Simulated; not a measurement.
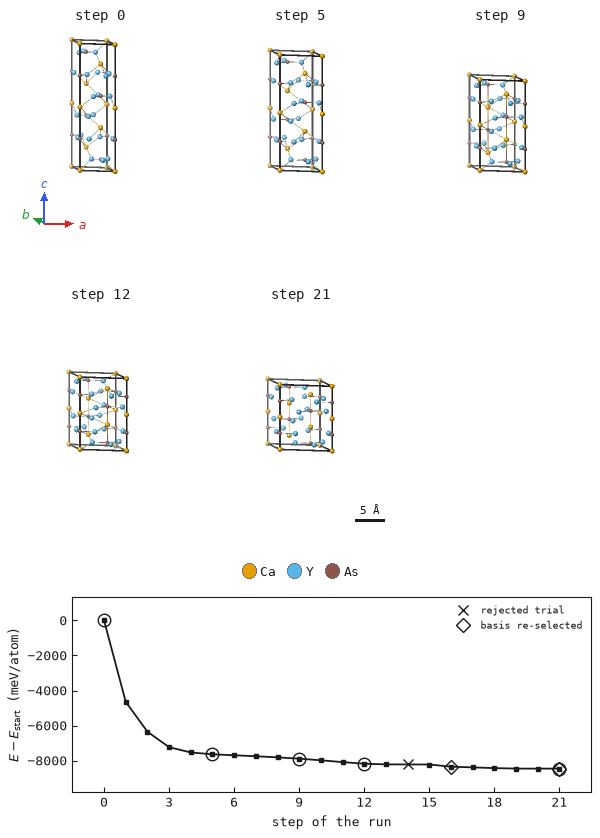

Frames of a relaxation of crystalline CaY3As (built on the calcite type) (coarse preliminary run), marked on the history of the run. A ball-and-stick model of the conventional cell (3 times the calculation's cell), seen slightly off an axis. Lengths and directions refer to the drawn axes.

Case: calcite type (R-3c, No. 167).

Computed with an electronic-structure code, DFT PBE, scalar-relativistic, plane waves, PAW.

Input file:
```yaml
crystal:
  lattice:
    - [3.2456924913, 1.8739014336, 7.5045450284]
    - [-3.2456924913, 1.8739014336, 7.5045450284]
    - [0.0, -3.747802867, 7.5045450284]
  atoms:
    - { symbol: Ca, position: [0.0, 0.0, 0.0] }
    - { symbol: Ca, position: [0.5, 0.5, 0.5] }
    - { symbol: "Y", position: [0.512, 0.988, 0.25] }
    - { symbol: "Y", position: [0.25, 0.512, 0.988] }
    - { symbol: "Y", position: [0.988, 0.25, 0.512] }
    - { symbol: "Y", position: [0.488, 0.012, 0.75] }
    - { symbol: "Y", position: [0.75, 0.488, 0.012] }
    - { symbol: "Y", position: [0.012, 0.75, 0.488] }
    - { symbol: As, position: [0.25, 0.25, 0.25] }
    - { symbol: As, position: [0.75, 0.75, 0.75] }
basis:
  ecutwfc: 420
kpoints:
  mp_grid: { grid: [3, 3, 3] }
hamiltonian:
  xc: pbe
scf:
  occupations: { method: gaussian, width: 0.1 }
  lower_state_search: "off"
output:
  forces: true
  stress: true
  eigenvalues: true
relax:
  adjacent_minimum: "off"
  f_tol: 0.04
  max_steps: 70
  cell: { stress_tol: 0.4 }
```

Run as
```bash
dft run input.yaml --threads 1 --pin off --max-ram 2560MiB --backend cpu --events-out ev --progress --plain --runs-dir out
```

Q: What happens along the run?

A: The energy falls by 8458 meV per atom in 18 accepted moves (21 points after the start). Largest force component: 48 eV/Å at the start, 0.015 eV/Å at the end. Pressure: 96.96 GPa at the start and 0.13 GPa at the end. The line search rejected the trial step at point 14 of the run. The SCF was repeated twice at an unchanged geometry on a basis and grid sized afresh for the cell, which shifted the energy by 124 meV per atom at most. The largest moves relative to the cell, 0.33 Å, are those of Y3, Y4, Y5, Y6, Y7 and Y8. Y6 goes along −a. Ca and As stay in place. The drawn cell changes as follows: a = b 6.491 → 9.634 Å (+48.4 %), c 22.514 → 11.501 Å (−48.9 %); the volume changes by +12.5 %. Among the contacts that change: Ca1–As10 5.628 → 2.875 Å, Y3–Y4 2.946 → 4.937 Å, Y3–As9 1.701 → 2.850 Å, Y3–Y6 4.197 → 3.491 Å. New bonds form, among them: Ca1–As10 (5.63 → 2.88 Å), Ca1–As9 (5.63 → 2.88 Å), Ca2–As10 (5.63 → 2.88 Å), Ca2–As9 (5.63 → 2.88 Å). The space group stays R-3c (No. 167). The run took 2.5 min on 1 thread of Intel(R) Xeon(R) Platinum 8488C (Sapphire Rapids), on a shared host, peak memory 0.69 GiB. From step 0 to 5: Y atoms move most (0.54 Å), volume +32.6 %, energy −7640 meV per atom. From step 5 to 9: Y atoms move most (0.05 Å), volume −11.3 %, energy −250 meV per atom. From step 9 to 12: Y atoms move most (0.03 Å), volume −14.7 %, energy −288 meV per atom. From step 12 to 21: Y atoms move most (0.25 Å), volume +12.2 %, energy −280 meV per atom.
